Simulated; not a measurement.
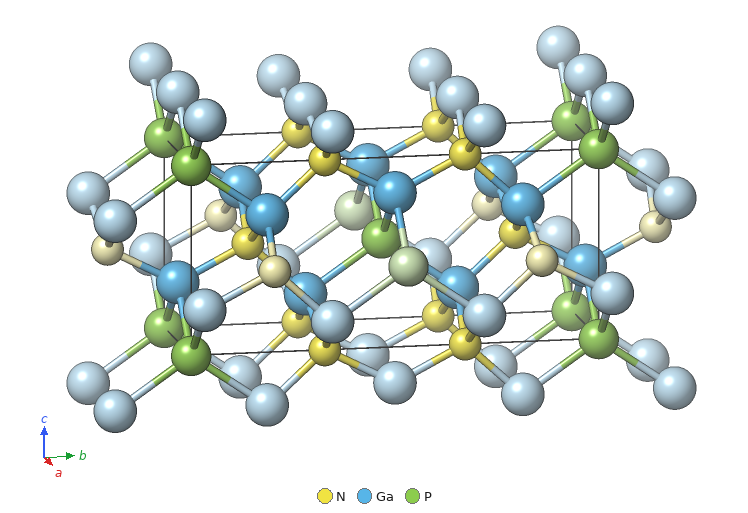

Shown here is a ball-and-stick view of the crystal, taken slightly off an axis. The conventional unit cell is drawn as a box. Atoms of adjacent cells appear where they bond to atoms in the box, in fainter colours.

Ga$_{3}$PN$_{2}$, space group Imm2 (No. 44), a = 3.402 Å, b = 10.249 Å, c = 4.789 Å, α = 90.00°, β = 90.00°, γ = 90.00°. The initial geometry was a structure type filled with these elements by a generator (whether the compound takes this form wasn't checked). Earlier steps of the study, as a rule a relaxation of our own, may have changed the cell and positions, so they can lie some per cent off the listed ones. It was run through an electronic-structure code as a DFT input.

This one geometry was computed with an electronic-structure code (DFT, plane waves, PAW) at five levels of theory: HSE06, PBE0, r2SCAN, PBE with spin-orbit coupling and PBE. It was relaxed beforehand with r2SCAN.

Which level gives the highest pressure at this volume, and what does that say about its equilibrium volume?

Highest: PBE with spin-orbit coupling (4.4 GPa) and PBE (4.4 GPa), which points to the largest equilibrium volume. Lowest, with the smallest volume: HSE06 (0.2 GPa), PBE0 (0.0 GPa) and r2SCAN (0.0 GPa). Levels within 0.5 GPa of each other can't be told apart.

How does the band gap change with the level of theory?

PBE: a gap of 0.15 eV, indirect; PBE with spin-orbit coupling: a gap of 0.16 eV, indirect; r2SCAN: a gap of 0.50 eV, indirect; HSE06: a gap of 1.04 eV, indirect; PBE0: a gap of 1.70 eV, indirect.

Collect the results in a table.

| level | cutoff (eV) | k-mesh of the run's cell | gap (eV) | pressure (GPa) |
| --- | --- | --- | --- | --- |
| HSE06 | 420 | 6×6×6 | 1.04 | 0.2 |
| PBE0 | 420 | 6×6×6 | 1.70 | 0.0 |
| r2SCAN | 500 | 10×10×10 | 0.50 | 0.0 |
| PBE with spin-orbit coupling | 420 | 10×10×10 | 0.16 | 4.4 |
| PBE | 420 | 10×10×10 | 0.15 | 4.4 |

Gaps are taken on the k-mesh, the band path or extra points of each run.

Time and hardware: 5 timed runs behind this (inputs of 6 atoms) needed 12 s to 3.1 min of wall time each (median 56 s), on 4 threads of Intel Xeon Platinum 8375C (Ice Lake). For example: PBE band structure, 12 s; r2SCAN single point, 23 s; HSE06 single point, 3 min; PBE0 single point, 3.1 min. Launch command: `dft run input.yaml --threads 4 --pin off --max-ram 6451MiB --backend cpu --events-out ev --progress --plain --runs-dir out`. The times give a sense of scale, and aren't a controlled comparison. The hosts were shared with other jobs. The program was a development build.
